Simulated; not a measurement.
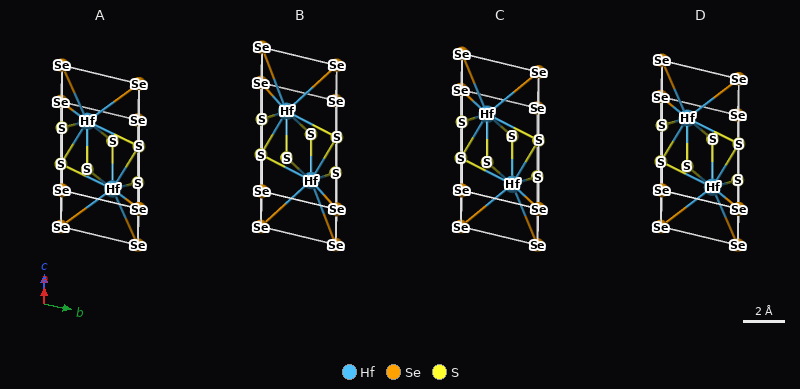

4 geometries from one relaxation of a crystal of Hf2SeS3 (a generated structure, set up in P-3m1) (coarse preliminary run), in shuffled order. The picture is a ball-and-stick view of the cell of the calculation, seen from a free direction.

All numbers below come from an electronic-structure code, DFT PBE, scalar-relativistic, plane waves, PAW. Settings: plane-wave cutoff 420 eV; k-point mesh 6 × 6 × 2; occupations gaussian; smearing width 0.1 eV; no spin polarisation; cell and atoms relaxed; force threshold 0.04 eV/Å; at most 70 steps.

### Order the frames from highest to lowest energy.

B, C, D, A. They are steps 0, 1, 2, 6, at +209 meV per atom, +66.4 meV per atom, +12.4 meV per atom relative to the last. The largest moves relative to the cell, 0.30 Å, are those of S atoms. Largest moves by element: S 0.30 Å, Hf 0.13 Å. Se stays in place. The drawn cell changes as follows: a = b 4.338 → 4.463 Å (+2.9 %), c 7.855 → 6.821 Å (−13.2 %); the volume changes by −8.1 %. Near-neighbour distances that change, for instance: Hf–Se 3.556 → 3.303 Å, Hf–S 2.524 → 2.614 Å, Hf–S 2.520 → 2.578 Å, Hf–S 2.871 → 2.906 Å. Bond angles that change, for instance: Hf–Se–Hf 104.8° → 95.0°, Hf–Se–Hf 75.2° → 85.0°, Hf–S–Hf 96.4° → 91.7°. The space group stays P-3m1 (No. 164). After 5 accepted moves (6 points after the start) the energy has fallen by 209 meV per atom. The largest force component goes from 1.7 to 0.0037 eV/Å. The pressure goes from 3.09 to −0.01 GPa. The SCF was repeated once at an unchanged geometry on a basis and grid sized afresh for the cell, which shifted the energy by 0.1 meV per atom at most.

Limits of the set-up: the k-point mesh may be coarse for a cell with partly filled bands.

Run time: the PBE cell relaxation behind this (6 atoms in its input) took 44 s of wall time on one thread of AMD EPYC 7R43 (Zen 3), with a peak memory of 0.47 GiB. Command: `dft run input.yaml --threads 1 --pin off --max-ram 2560MiB --backend cpu --events-out ev --progress --plain --runs-dir out`. The host was shared, and the program was a development build.
